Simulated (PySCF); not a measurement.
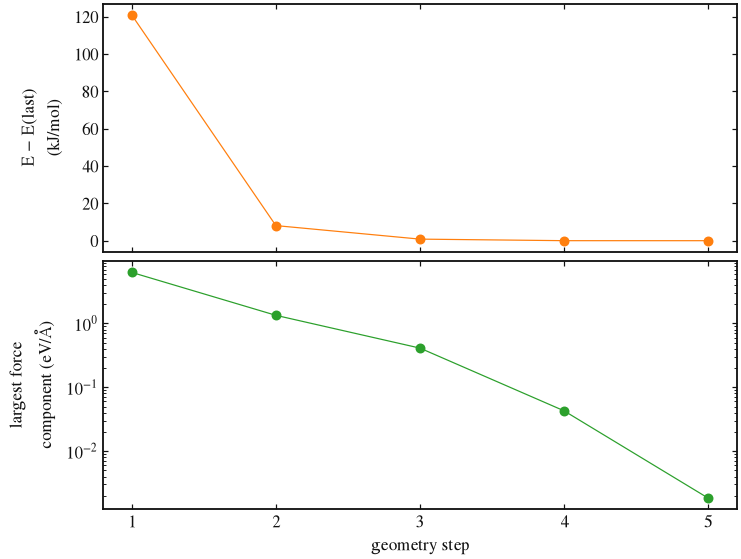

History of a geometry optimisation. The start has point group D3h, which is kept. A held symmetry can leave a saddle point.

- system: NSe3- (SMILES [Se]=[N+]([Se-])[Se-]) (charge −1)
- method: RKS-based PBE0, N def2-TZVPD, Se def2-TZVPD; non-relativistic Hamiltonian; density fitting in PySCF

Question: How did it end, and what did it gain?

Answer: The optimisation met its thresholds at geometry 5, counting the start as the first. The energy fell by about 120 kJ/mol from the first step to the last. The largest force component goes from about 6.3 eV/Å at the start to 1.8 × 10⁻³ eV/Å at the end.

Cost: the PySCF run behind this (4 atoms in its input) took 39 s on 8 threads (processor not recorded).
